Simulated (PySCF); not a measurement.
```xyz
6
charge 0, multiplicity 1
F     1.4918    0.1503   -0.5977
P    -0.0092    0.0146   -0.0349
F     0.0768    1.4668    0.4393
F     0.4831   -1.0852    0.9597
F    -0.5587   -0.4805   -1.3775
F    -1.4750   -0.0728    0.6092
```

Geometry: a frame of a GFN2-xTB molecular-dynamics simulation, not a minimum.

Work out the structure from the coordinates.

Formula PF₅. Its SMILES string is `FP(F)(F)(F)F`. It has no ring. Coordination: 1 P trigonal bipyramidal.

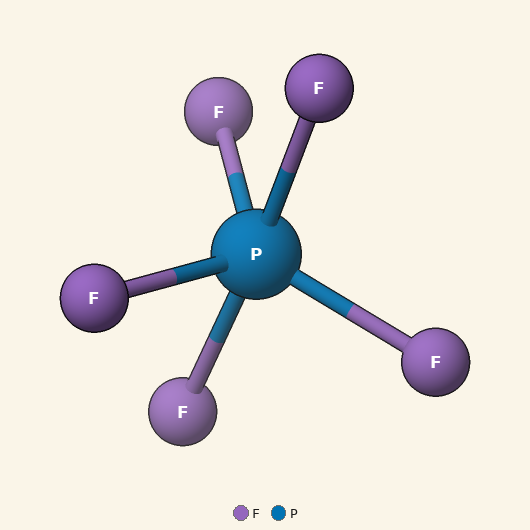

Timing: the TDDFT PBE0/def2-SVPD run behind this (6 atoms in its input) took 22 s on one thread (processor not recorded).
